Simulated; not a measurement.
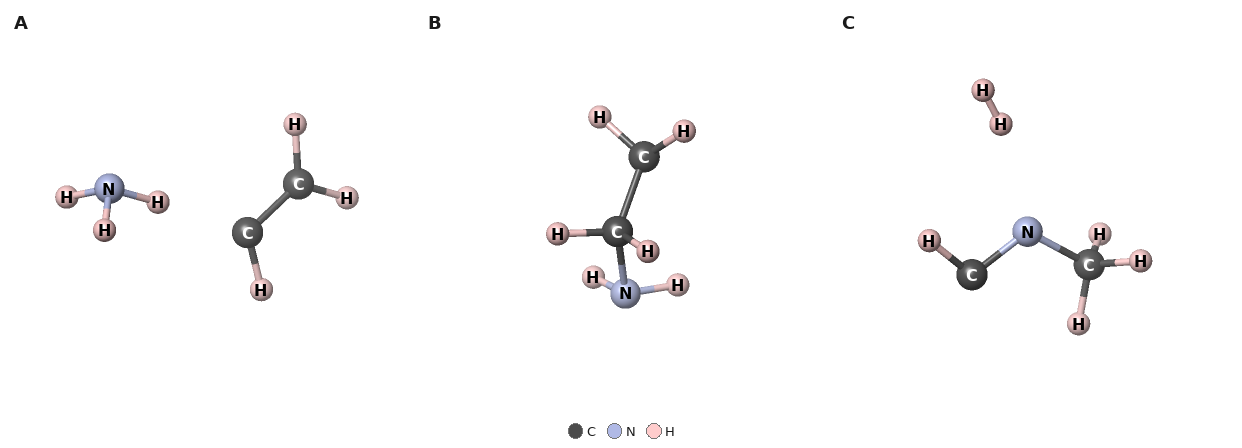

3 stationary structures of one formula. The species has charge −1 and is a spin singlet. Geometries: PBE0-D4/def2-TZVPD. Electronic energies: B3LYP-D4/def2-TZVPPD, without zero-point energy. No frequency run is at hand to confirm each as a minimum. Each is one conformer, not always the lowest.

**Which structure is the most stable?**

B is lowest; A lies 0.108 eV above it, C lies 0.895 eV above it.

Timing: 3 timed runs behind this (B3LYP-D4/def2-TZVPPD; inputs of 9 atoms) took 2.6 to 3.2 s of wall time each, on 2 threads of Arm Neoverse V2. The hosts were shared, and the program was a development build.
